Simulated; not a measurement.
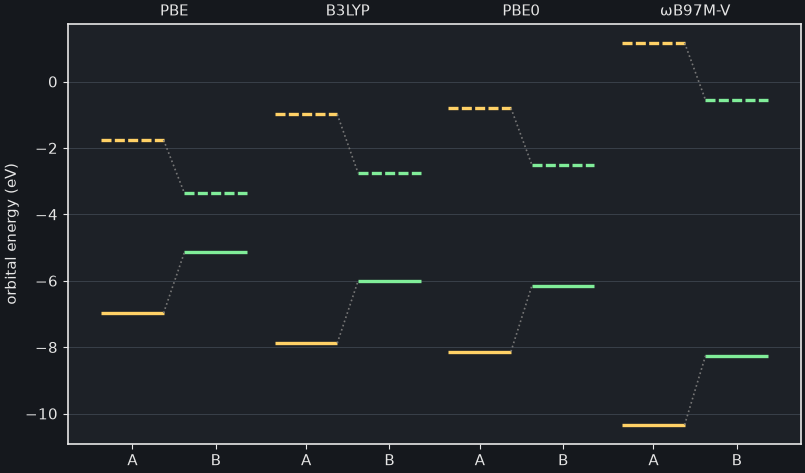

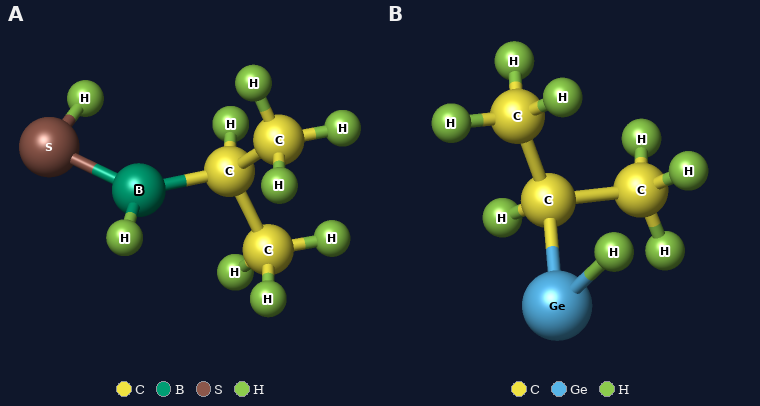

One change: A, C₃H₉BS (SMILES CC(C)BS), becomes B, C₃H₈Ge (SMILES C[CH](C)[GeH]). BH₂S (bound through B) on C is replaced by GeH. HOMO (solid) and LUMO (dashed) computed in def2-TZVPP at PBE0-D4/def2-TZVP geometries, both minima by their frequencies, gas phase. Empty levels above zero depend strongly on the basis.

### What does the change do to HOMO and LUMO?

PBE: the HOMO rises by 1.83 eV, the LUMO falls by 1.60 eV, and the separation goes from 5.21 to 1.78 eV. B3LYP: the HOMO rises by 1.88 eV, the LUMO falls by 1.77 eV, and the separation goes from 6.89 to 3.24 eV. PBE0: the HOMO rises by 1.98 eV, the LUMO falls by 1.70 eV, and the separation goes from 7.33 to 3.65 eV. ωB97M-V: the HOMO rises by 2.08 eV, the LUMO falls by 1.72 eV, and the separation goes from 11.50 to 7.71 eV.

### Do the functionals agree on the effect?

They agree on the direction for both levels; the HOMO shift lies between 1.83 and 2.08 eV and the LUMO shift between −1.77 and −1.60 eV, while the separations themselves differ by up to 6.3 eV between functionals.

Caveats: one conformer of each flexible molecule.
